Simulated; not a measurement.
Single-point calculation of Rh

The run: single-point calculation of Rh (slab, 2 atoms in the cell). Method and program: DFT, PBEsol, all-electron LAPW, Dirac equation with spin-orbit coupling.

The run did not end well. It belongs to a series of runs on one base structure; here: spin-orbit coupling on, LAPW. Figures and captions count atoms from 1; the log counts them from 0 in places.

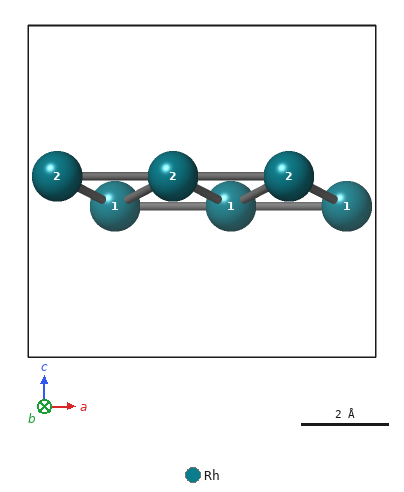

**Figure 1.** The input geometry (ball-and-stick view of the 3 × 1 repeat of the cell, with the vacuum cut short, along the b axis; atoms are numbered from 1 in the order of the input). An atom can appear more than once, as a periodic image. Near neighbours in the periodic cell (some may lie outside the picture): Rh has 6 Rh at 2.64 to 2.69 Å.

## Input file
```yaml
crystal:
  lattice:
    - [2.6876835183, 0.0, 0.0]
    - [0.0, 4.3368190148, 0.0]
    - [0.0, 0.0, 16.7759]
  atoms:
    - { symbol: Rh, position: [0.75, 0.75, 0.4792904405] }
    - { symbol: Rh, position: [0.25, 0.25, 0.5207095595] }
kpoints:
  mp_grid: { grid: [15, 10, 1] }
scf:
  occupations: { method: fermi_dirac, width: 0.08 }
hamiltonian:
  xc: pbesol
  pseudopotentials: { kind: all_electron, lapw: { basis_error: 0.001 } }
output:
  forces: true
  stress: true
  eigenvalues: true
efield:
  axis: 3
  amplitude: 0
  dipole_correction: true
magnetization:
  noncollinear: true
  spin_orbit: true
```

Command:
```bash
dft run input.yaml --threads 1 --pin off --max-ram 3584MiB --backend cpu --events-out ev --progress --plain --runs-dir out
```

## What the program printed
```
LAPW: plane waves up to 8.682 Å⁻¹, error target 1.0e-3 eV per atom; Dirac's equation on spinors; Rh in spheres of 1.322 Å, 27 of its electrons in bands (how accurate: hamiltonian.pseudopotentials.lapw.basis_error, Limitations)
Engine: dft, aarch64-unknown-linux-gnu
Pseudopotentials: kind: all_electron
Pseudopotential: Rh, LAPW, valence charge 27, lapw/all_electron/dirac/gaussian/Rh, Dirac's equation, gaussian nucleus
Functional definition: PBEsol
  exchange = pbesol_x
  correlation = pbesol_c
non-collinear run that drives no moment, with spin-orbit: no starting moment large enough to seed its density (crystal.atoms[].spin), no starting occupations that ask for one, no magnetisation constraint and no magnetic field, so the semilocal B_xc is pinned to zero
Crystal: 2 atoms, lattice volume = 195.540 Å³
Basis set: ecut = 287.1753978838361 eV, 2155 PW (Γ), exchange–correlation at level 2
Bands: 66, of which v1, the nominal top of the filled ones, is band 54 counted from 1 (53 counted from 0)
Symmetry: 4 space group operations + 4 with time reversal
k-points: 48 of 150
Non-local potential: Rh, projectors of the file, none
Initial density: superposition of atomic densities (neutral atoms: chi_scale 0, normalization atom)
Initial wavefunctions: plane waves of lowest kinetic energy (no species holds an atomic orbital)
Functional: x = pbesol(κ = 0.804, μ = 0.12345679012345678), c = pbesol(β = 0.046)
iter 1 solved again at ethr=9.54e-4 eV; its pass at ethr=1.00e-1 eV (dr2=5.15e-1 eV) is discarded
SCF iter   1: F=—  HF=-260293.046074 eV  |F-HF|=—  |Δ(HF+E_count)|=         —  Δρ=1.66e-2  dr2=5.16e-1  dr2_m=0.00e0 (ungated)  ethr=9.54e-4  |M|=0.00e0 ∫|m|=0.00e0 μB  β_m=1.00  p=0.000 e·Å  D=1.11e-14 V/Å  ΔV_dip=-0.00 eV  dr2_dipole=1.50e-13  V_vac-E_F(+/−)=5.85/5.85 eV  ⟨swp⟩=2.9  Hψ=19667  notcnv=0
efield: sawtooth ramp at fractional position 0.9500 (placed from the atoms, in the widest stretch of the axis that holds none; the zero of the levels goes with the place), width 0.1000; the density the first Hamiltonian is built on has a dipole p = 0.000 e·Å; the dipole correction subtracts the counter field D = 1.11e-13 V/Å, which shifts the + side's vacuum level by -0.00 eV against the − side's; the planar-averaged density in the ramp window peaks in size at 7.0e-7 e/Å³
preconditioner: auto → LDOS  [metal: Δε(μ)=0.000 eV  Ē_g=6.157 eV  σ=0.080 eV  W_gap=0.00  n_scr=28 (ndim 8)  ℏωp=11.3 eV  f_vac=0.747  D(μ)=4.84/eV (n_scr^D=28)  β→1.0]
spin=Noncollinear: LDOS preconditioning applied to the charge; magnetization (m_x, m_y, m_z) channels mix plain (no charge-response kernel on spin).
SCF iter   2: F=—  HF=-260292.714954 eV  |F-HF|=—  |Δ(HF+E_count)|=   3.31e-1  Δρ=8.00e-3  dr2=1.46e-1  dr2_m=0.00e0 (ungated)  ethr=9.54e-4  |M|=0.00e0 ∫|m|=0.00e0 μB  β_m=0.79  p=-0.000 e·Å  D=-2.25e-5 V/Å  ΔV_dip=0.00 eV  dr2_dipole=1.70e-8  V_vac-E_F(+/−)=6.15/6.15 eV  ⟨swp⟩=3.1  Hψ=10890  notcnv=0
iter 3 solved again at ethr=1.58e-5 eV; its pass at ethr=2.71e-4 eV (dr2=8.51e-3 eV) is discarded
SCF iter   3: F=—  HF=-260292.350033 eV  |F-HF|=—  |Δ(HF+E_count)|=   3.65e-1  Δρ=2.57e-3  dr2=8.50e-3  dr2_m=0.00e0 (ungated)  ethr=1.58e-5  |M|=0.00e0 ∫|m|=0.00e0 μB  β_m=0.80  p=-0.000 e·Å  D=-2.81e-6 V/Å  ΔV_dip=0.00 eV  dr2_dipole=7.67e-11  V_vac-E_F(+/−)=5.81/5.81 eV  ⟨swp⟩=2.0  Hψ=17278  notcnv=0
SCF iter   4: F=—  HF=-260292.345103 eV  |F-HF|=—  |Δ(HF+E_count)|=         —  Δρ=5.73e-4  dr2=5.90e-4  dr2_m=0.00e0 (ungated)  ethr=1.57e-5  |M|=0.00e0 ∫|m|=0.00e0 μB  β_m=0.78  p=-0.000 e·Å  D=-3.15e-6 V/Å  ΔV_dip=0.00 eV  dr2_dipole=1.18e-10  V_vac-E_F(+/−)=5.80/5.80 eV  ⟨swp⟩=2.3  Hψ=9307  notcnv=0
the basis was enlarged: its passes take 2.8 MiB over the memory plan, 1 of 1 planned eigensolver slots
SCF iter   5: F=—  HF=-260292.345194 eV  |F-HF|=—  |Δ(HF+E_count)|=   9.15e-5  Δρ=1.97e-4  dr2=8.09e-5  dr2_m=0.00e0 (ungated)  ethr=1.09e-6  |M|=0.00e0 ∫|m|=0.00e0 μB  β_m=0.69  p=-0.000 e·Å  D=-5.99e-7 V/Å  ΔV_dip=0.00 eV  dr2_dipole=2.82e-11  V_vac-E_F(+/−)=5.78/5.78 eV  ⟨swp⟩=3.0  Hψ=9980  notcnv=0
SCF iter   6: F=—  HF=-260292.345183 eV  |F-HF|=—  |Δ(HF+E_count)|=   1.11e-5  Δρ=4.08e-5  dr2=2.74e-6  dr2_m=0.00e0 (ungated)  ethr=1.50e-7  |M|=0.00e0 ∫|m|=0.00e0 μB  β_m=0.74  p=-0.000 e·Å  D=-5.14e-7 V/Å  ΔV_dip=0.00 eV  dr2_dipole=4.24e-13  V_vac-E_F(+/−)=5.77/5.77 eV  ⟨swp⟩=2.7  Hψ=9384  notcnv=0
SCF iter   7: F=—  HF=-260292.345188 eV  |F-HF|=—  |Δ(HF+E_count)|=   5.43e-6  Δρ=1.20e-5  dr2=2.77e-7  dr2_m=0.00e0 (ungated)  ethr=5.08e-9  |M|=0.00e0 ∫|m|=0.00e0 μB  β_m=0.82  p=-0.000 e·Å  D=-2.57e-7 V/Å  ΔV_dip=0.00 eV  dr2_dipole=6.20e-14  V_vac-E_F(+/−)=5.77/5.77 eV  ⟨swp⟩=3.0  Hψ=9832  notcnv=0
```

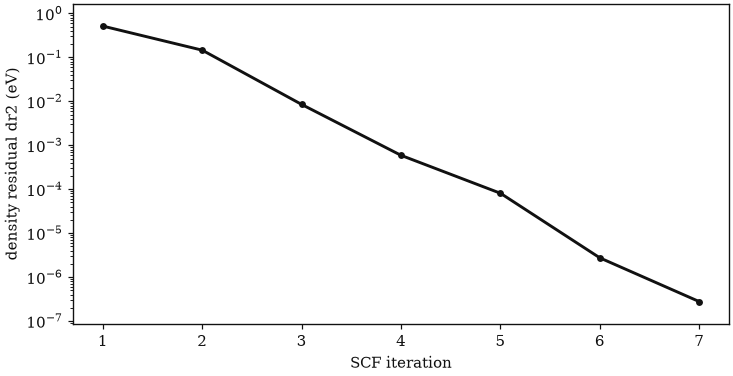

**Figure 2.** Convergence of the self-consistent field: density residual dr2 against the SCF iteration. The run ended after 7 iterations.

## Outcome

| quantity | value |
| --- | --- |
| outcome | stopped at the time limit |
| hardware | 1 thread of Arm Neoverse N1, 24 GiB of memory available, shared host |
| wall time | 15 min |
| peak memory | 2 GiB |

## Diagnosis

The run was cut off by its time limit, so the output is incomplete.
